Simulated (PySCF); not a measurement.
**EPR calculation, with input and output: CH2BF2O2Si**

The run: EPR calculation of CH2BF2O2Si, multiplicity 2, SMILES O=[C]O[SiH2]B(F)F. Method and program: UKS B3LYP, pcH-1 on B C F H O Si, non-relativistic, mean-field spin-orbit, GIAO (PySCF 2.14.0).

It belongs to a series of runs on one base structure; here: H removed from acyl C.

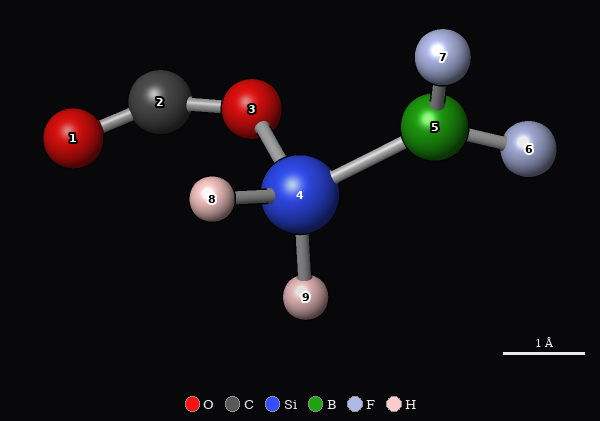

Figure 1. The structure (ball-and-stick view, seen at a tilt; atoms are numbered from 1 in the order of the input). Bond lengths as drawn: B–F 1.32 Å, B–Si 1.96 Å, C–O 1.18 to 1.26 Å, H–Si 1.46 Å and O–Si 1.76 Å.

## Input file
```
{"job": {"kind": "epr", "basis": "pcH-1"}, "charge": 0, "multiplicity": 2}
O     -3.152885    -0.170079    -0.278795
C     -2.233145     0.304938    -0.855092
O     -0.980089     0.352097    -0.781199
Si     0.131132    -0.475542     0.309440
B      1.808823     0.518403     0.101137
F      2.734767     0.214528    -0.792719
F      2.168394     1.538231     0.862404
H     -0.539841    -0.429599     1.608470
H      0.076406    -1.846982    -0.198825
```

The first line tells a small driver script what to run in PySCF; the rest is the geometry in Å.

Run on 1 CPU thread, shared host.

Launched with:
```bash
OMP_NUM_THREADS=1 python <driver script> task.json out
```

## Log
```
UKS, coarse grid
  cycle   1  E = -703.69790318  |g| = 7.87e-01
  cycle   2  E = -703.02971083  |g| = 1.56e+00
  cycle   3  E = -703.86094769  |g| = 3.40e-01
  cycle   4  E = -703.90163675  |g| = 6.45e-02
  cycle   5  E = -703.90293297  |g| = 1.99e-02
  cycle   6  E = -703.90305373  |g| = 9.05e-03
  cycle   7  E = -703.90308147  |g| = 2.07e-03
  cycle   8  E = -703.90308309  |g| = 8.91e-04
UKS, final grid
  cycle   1  E = -703.90310607  |g| = 1.50e-03
  cycle   2  E = -703.90310363  |g| = 2.98e-03
  cycle   3  E = -703.90310694  |g| = 4.69e-04
  cycle   4  E = -703.90310703  |g| = 7.11e-05
  cycle   5  E = -703.90310703  |g| = 3.02e-05
  cycle   6  E = -703.90310703  |g| = 1.18e-05
E = -703.90310703 Eh   <S^2> = 0.7531 (exact 0.7500)
g shifts (ppm)      1          2          3
  rmc          -233       -233       -233
  gc             47          8       -113
  oz_so       -3824       -127       2113
  total       -4010       -352       1766
hyperfine (MHz)  atom isotope    a_iso     a_fc   dipolar eigenvalues
    0   17O     -67.17     -67.33    -82.20     36.35     45.85
    1   13C     538.74     539.04    -49.51    -41.35     90.86
    2   17O    -318.48    -318.55    -14.19      5.34      8.85
    3  29Si     -61.98     -62.19    -33.40     16.61     16.79
    4   11B      -2.56      -2.55     -1.24     -0.55      1.79
    5   19F       3.64       3.66     -6.59     -5.86     12.45
    6   19F       3.52       3.55     -6.36     -5.83     12.19
    7    1H      -3.04      -3.05     -3.40      0.07      3.33
    8    1H      -5.99      -6.00     -3.08     -0.26      3.34
```

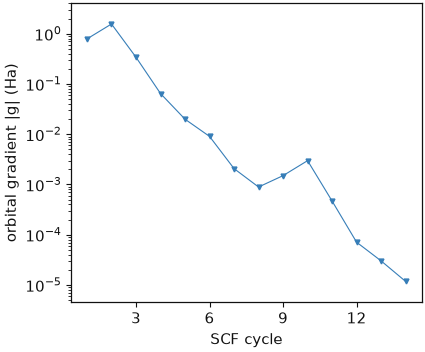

Figure 2. Convergence of the self-consistent field: orbital gradient |g| against the SCF cycle. All cycles printed in the log are drawn one after another.

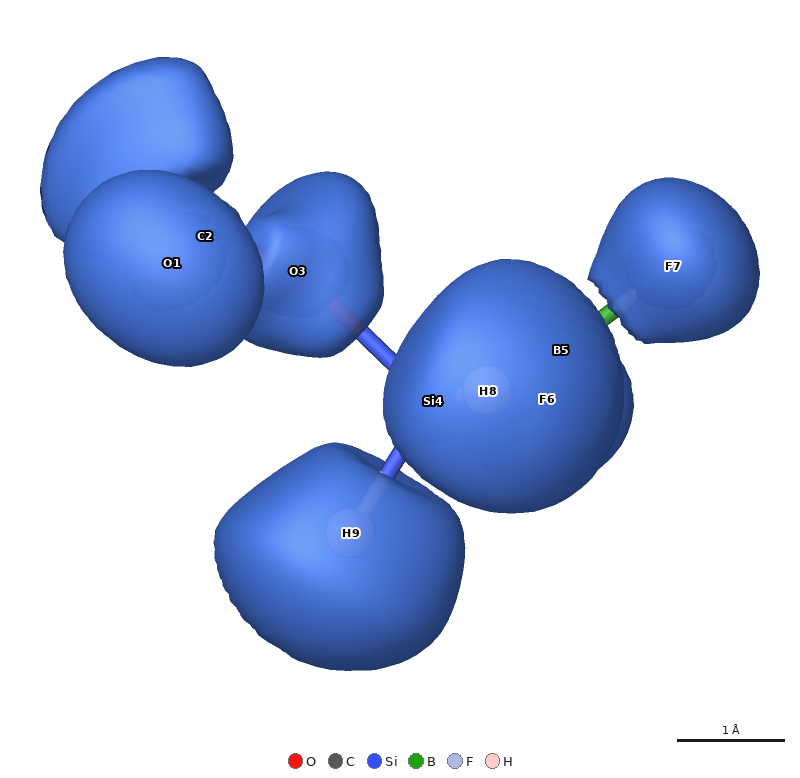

Figure 3. Isosurface of the ELF at 0.75 (blue), seen at an oblique angle. Only the valence region is drawn (cores and ρ < 0.01 e/Å³ removed). Profiles from the grid: C–O (1.18 Å): the ELF peaks at about 0.85 between the atoms (a multiple bond by its length, whose ELF region spreads away from the axis).

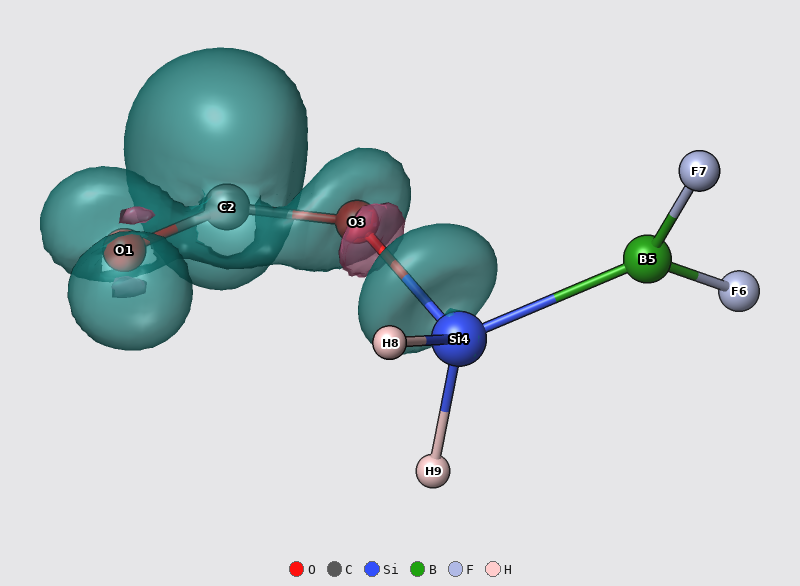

Figure 4. Isosurfaces of the spin density at +0.02 (teal) and −0.02 e/Å³ (pink), seen face on. The unpaired spin (1 electron) lies mostly on C2 (about 0.6), O1 (about 0.2), O3 (about 0.1) and Si4 (about 0.1), in electrons by Hirshfeld's partition.

## Results in brief

```json
{"quantity": "outcome", "value": "converged"}
{"quantity": "total energy", "value": "−703.903107 hartree"}
{"quantity": "⟨S²⟩", "value": "0.753"}
{"quantity": "isotropic g", "value": "2.0015"}
{"quantity": "wall time", "value": "35 s"}
{"quantity": "peak memory", "value": "0.75 GiB"}
```

Hardware used: one thread of Intel Xeon Platinum 8581C. The machine was shared with other jobs.
